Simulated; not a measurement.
# Run report: Ni₈Si₇, single-point calculation

Ni₈Si₇ (P1, 15 atoms in the cell), set up with DFT, PBE, plane waves, PAW.

The structure was built on a prototype by a generator; it need not be a known phase.

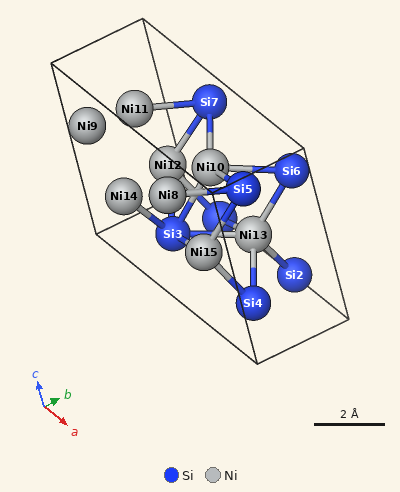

Fig. 1: The structure (ball-and-stick view of the reduced cell, seen slightly off an axis; atoms are numbered from 1 in the order of the input).

Outcome:

| quantity | value |
| --- | --- |
| outcome | refused by the program |
| space group (tolerance 0.01 Å) | P1 (1) |
| hardware | 4 threads of Arm Neoverse V2, 24 GiB of memory available, shared host |

The input was spoiled on purpose: a moment without spin polarisation (`magnetization` and `crystal.atoms[0].spin`). The program refused the input: “inconsistent input (magnetization.spin_polarized): false but per-atom `spin:`, `per_species`, `initial_magnetization`, `magnetic_field`, or `spin_locking` is set”

The input:
```yaml
crystal:
  lattice:
    - [-6.104931, -0.025716, -0.01407]
    - [-3.049597, 3.049772, -4.791849]
    - [-3.077022, -3.09641, -4.806325]
  atoms:
    - { symbol: Si, position: [0.643424237, 0.356943448, 0.7974811485], spin: 2.0 }
    - { symbol: Si, position: [0.199446438, 0.3202422333, 0.8328513308] }
    - { symbol: Si, position: [0.6802871103, 0.8020747695, 0.351928992] }
    - { symbol: Si, position: [0.1587855824, 0.841232576, 0.3130328017] }
    - { symbol: Si, position: [0.0982907687, 0.4066381678, 0.4308554201] }
    - { symbol: Si, position: [0.0680285285, 0.9321895398, 0.9091233048] }
    - { symbol: Si, position: [0.5939895592, 0.9020848176, 0.9351680518] }
    - { symbol: Ni, position: [0.4122785174, 0.5879341744, 0.0684193886] }
    - { symbol: Ni, position: [0.9279663727, 0.5596287104, 0.1021281505] }
    - { symbol: Ni, position: [0.4409179614, 0.0721785551, 0.588991749] }
    - { symbol: Ni, position: [0.8941193029, 0.1059963216, 0.5616233781] }
    - { symbol: Ni, position: [0.8507707613, 0.6545803057, 0.6868520848] }
    - { symbol: Ni, position: [0.2982948686, 0.7017216986, 0.6572190592] }
    - { symbol: Ni, position: [0.8170010376, 0.1842386626, 0.1395868269] }
    - { symbol: Ni, position: [0.3456304496, 0.1497623822, 0.1914513836] }
basis:
  ecutwfc: 420
kpoints:
  mp_grid: { grid: [7, 7, 7] }
hamiltonian:
  xc: pbe
scf:
  occupations: { method: gaussian, width: 0.1 }
  max_iter: 60
output:
  forces: true
  eigenvalues: true
  stress: true
```

Command:
```bash
dft run input.yaml --threads 4 --pin off --max-ram 9216MiB --backend cpu --events-out ev --progress --plain --runs-dir out
```

Output:
```
Error: inconsistent input (magnetization.spin_polarized): false but per-atom `spin:`, `per_species`, `initial_magnetization`, `magnetic_field`, or `spin_locking` is set
```

Time and hardware: the run behind this (15 atoms in its input) lasted 0.02 s of wall time on 4 threads of Arm Neoverse V2. The machine was shared, so the time is rough. The program was a development build.
